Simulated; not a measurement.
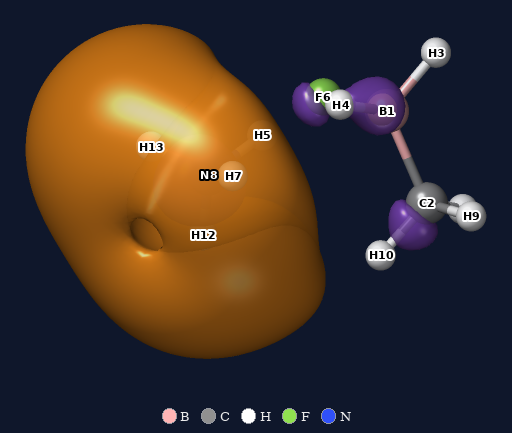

*CH5B···NH4···F. One frontier orbital at ±0.08 Å⁻³ᐟ² (orange and purple are the two phases), seen at an oblique angle.*

The reactant side of a reaction path; geometry: PBE0-D4/def2-TZVP.

All numbers below come from RKS PBE0-D4/def2-TZVPP.

```yaml
atoms:
  - { symbol: B, position_ang: [-1.1912, -0.0920, -0.3176] }
  - { symbol: C, position_ang: [-0.4557, -1.4862, -0.5932] }
  - { symbol: H, position_ang: [-2.3982, -0.1216, -0.3296] }
  - { symbol: H, position_ang: [-0.7535, 0.8436, -0.9930] }
  - { symbol: H, position_ang: [0.2828, 0.7938, 1.0277] }
  - { symbol: F, position_ang: [-0.8151, 0.3378, 1.1720] }
  - { symbol: H, position_ang: [1.1667, 1.2809, -0.3692] }
  - { symbol: N, position_ang: [1.3375, 1.2335, 0.6352] }
  - { symbol: H, position_ang: [-0.6821, -1.8272, -1.6097] }
  - { symbol: H, position_ang: [0.6417, -1.4491, -0.5241] }
  - { symbol: H, position_ang: [-0.7913, -2.2755, 0.0877] }
  - { symbol: H, position_ang: [2.1097, 0.6045, 0.8214] }
  - { symbol: H, position_ang: [1.5487, 2.1577, 0.9926] }
```

> Which orbital is it: HOMO or LUMO?

The LUMO, at −0.35 eV. Its weight (Hirshfeld) is mainly on H13 (about 30 %), H12 (about 25 %), N8 (about 20 %) and H7 (about 10 %).

The PBE0-D4/def2-TZVPP run behind this (13 atoms in its input) took 1.7 s (wall time) on 4 threads of Arm Neoverse V2. The command was `dft run in.yaml --threads 4 --pin off --events-out ev --progress --plain --max-ram 9574MiB`. The host was shared with other jobs. The program was a development build.
